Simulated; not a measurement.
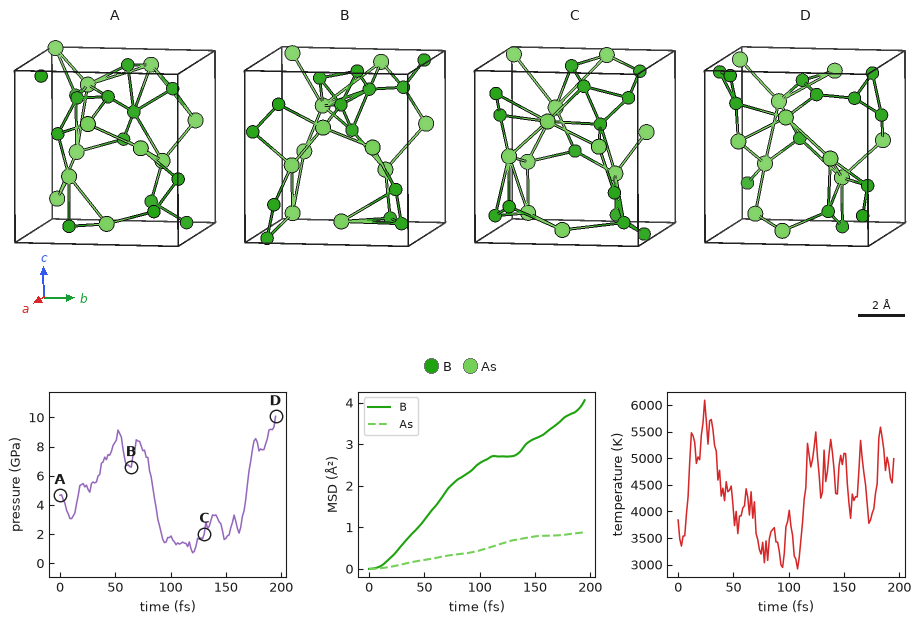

First-principles dynamics of an amorphous cell of composition B14As11 (25 atoms in the cell), 195 fs long. Frames (A at 0 fs, B at 64 fs, C at 130 fs, D at 195 fs) and the history of the run. A ball-and-stick model of the simulation cell, seen slightly off an axis. Atoms that leave the cell re-enter on the other side. Bonds to atoms that aren't drawn are left out.

Computed with DFT PBE, scalar-relativistic, plane waves, PAW. Settings: plane-wave cutoff 420 eV; k-point mesh 1 × 1 × 1; Fermi-Dirac smearing 0.345 eV; volume 1.05 times that of the reference cell; set temperature 4000 K; time step 1.5 fs.

What do the frames and curves show?

The mean temperature in the second half is 4510 K (standard deviation 632 K). The potential energy in the second half lies on average 265 meV per atom below the first frame. The first frame is far from relaxed (forces up to 9.4 eV/Å), so much of the motion is the structure settling. The mean pressure there is 3.8 GPa. Root-mean-square distances from the starting positions over the second half, with the common drift of all atoms taken out: B 1.77 Å, As 0.85 Å. That is already a fair part of the typical shortest distance between atoms in the first frame, about 1.8 Å and still growing, as in a liquid, though 195 fs is too short to measure diffusion. Bond changes: 18 B–B bonds form between 16.5 fs and 189 fs; 24 As–B bonds break between 21 fs and 182 fs; 20 As–B bonds form between 26 fs and 188 fs; 14 B–B bonds break between 44 fs and 194 fs; 3 As–As bonds break between 70 fs and 189 fs.

Limits of the set-up: the periodic images lie only 7.2 Å apart, so the values are limited by the cell's size.

Cost: the PBE dynamics run behind this (25 atoms in its input) took 6.7 min on 2 threads of Arm Neoverse V1, with a peak memory of 0.64 GiB. Command: `dft run input.yaml --threads 2 --pin off --max-ram 5120MiB --backend cpu --events-out ev --progress --plain --runs-dir out`. The host was shared with other jobs. The program was a development build.
